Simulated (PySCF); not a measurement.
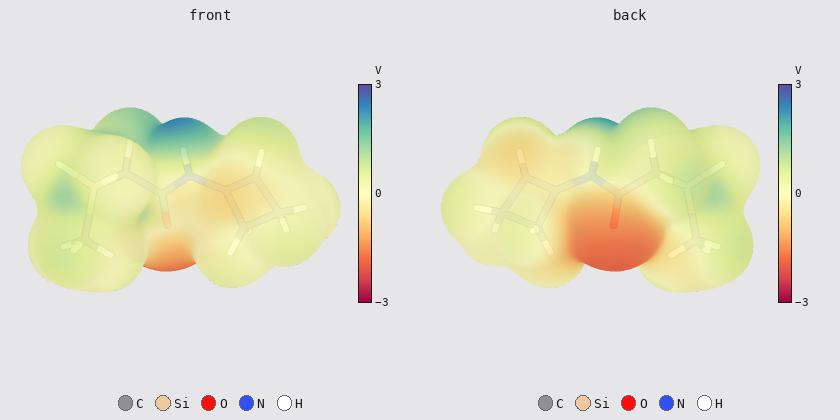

*C7H13NOSi. The molecular electrostatic potential painted on the density surface at 0.002 e/bohr³, seen from the front and from behind; red is negative and blue positive.*

Geometry: GFN2-xTB.

The calculation used PBE0/pcSseg-1, SCF density, gas phase, non-relativistic in PySCF.

```xyz
23

C    -3.2152   -0.6664    1.0555
Si   -2.6259    1.0696    0.5926
C    -1.6670    0.9755   -1.0663
C    -0.4838    0.0768   -0.8831
O    -0.5099   -1.1201   -1.0707
N     0.6301    0.7297   -0.4187
C     1.8290    0.1223   -0.1049
C     3.0034    0.5612    0.3560
C     3.6179   -0.8145    0.3602
C     2.2518   -1.3165   -0.1734
H    -4.0541   -0.9765    0.4380
H    -2.4191   -1.3913    0.9067
H    -3.5323   -0.7200    2.0928
H    -3.7448    2.0000    0.4016
H    -1.7095    1.6140    1.6070
H    -2.3134    0.5470   -1.8296
H    -1.3599    1.9681   -1.3904
H     0.5823    1.7286   -0.2757
H     3.3954    1.5227    0.6298
H     3.8935   -1.2005    1.3406
H     4.4516   -0.9530   -0.3267
H     2.2667   -1.7425   -1.1734
H     1.7086   -1.9870    0.4880
```

Which sites attract a positive test charge, and which a negative one?

A positive charge is drawn to the negative regions and a negative charge to the positive ones. The most negative region (about −1.9 V, or −44 kcal/mol for a unit charge) lies over O5, the most positive (about +2.3 V, or +53 kcal/mol for a unit charge) over H18. O5 is a likely acceptor of a hydrogen bond.

Time and hardware: the PBE0/pcSseg-1 NMR shielding run behind this (23 atoms in its input) took 91 s (wall time) on one thread of Arm Neoverse V1, with a peak memory of 1.1 GiB. The host was shared with other jobs.
